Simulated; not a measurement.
# Ta/NaH/Li, plane by plane

A film of NaH between Ta and Li, with empty space beyond the electrodes. The atoms were relaxed with PBE.

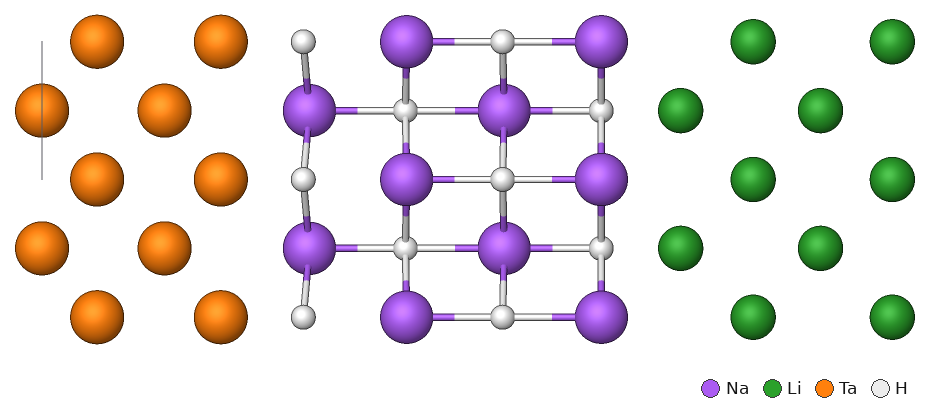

NaH has the rock-salt structure here. Left to right the picture shows four planes of Ta, four planes that hold Na and H, and four planes of Li. From its first to its last plane the NaH film measures 7.33 Å. Next to it the electrodes' nearest planes stand 2.12 Å away on the left and 1.97 Å on the right. The film's planes are no longer flat: the atoms of one plane differ in height by up to 0.15 Å. To share one net in the plane, the materials are stretched (+) or compressed (−) along the interface: Ta by +3.4 % and Li by −0.5 %.

| plane | atoms | distance to the next (Å) |
| --- | --- | --- |
| 1 | 1 Ta | 1.37 |
| 2 | 1 Ta | 1.67 |
| 3 | 1 Ta | 1.40 |
| 4 | 1 Ta | 2.12 |
| 5 | 1 H and 1 Na | 2.48 |
| 6 | 1 H and 1 Na | 2.42 |
| 7 | 1 H and 1 Na | 2.43 |
| 8 | 1 H and 1 Na | 1.97 |
| 9 | 1 Li | 1.80 |
| 10 | 1 Li | 1.67 |
| 11 | 1 Li | 1.78 |
| 12 | 1 Li |  |

The run (relaxation of atoms, PBE, NaLiTaH, 16 atoms, k-mesh 8×8×1, cutoff 420 eV) took 51 s on 4 threads of Arm Neoverse V1, shared host.
